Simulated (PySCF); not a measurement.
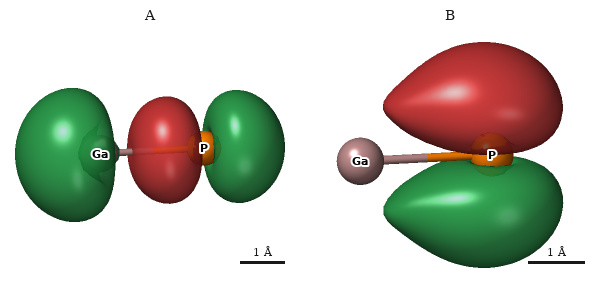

*GaP (triplet). Two frontier α-spin orbitals, each drawn at the value that holds 80 % of its norm (green and red are the two phases), in no order; of a degenerate pair one member is drawn.*

The calculation used PBE0/def2-TZVPPD, non-relativistic Hamiltonian with scalar-relativistic core potentials where named, at a bond length of 2.460 Å (PySCF 2.14.0).

Name the orbitals and rank them from lowest to highest energy.

Answer. Orbital B: π, occupied in this spin, −7.15 eV; mainly on P (90 %).
Orbital A: σ, occupied in this spin, −5.92 eV; shared between the atoms (Ga 50 %, P 50 %).
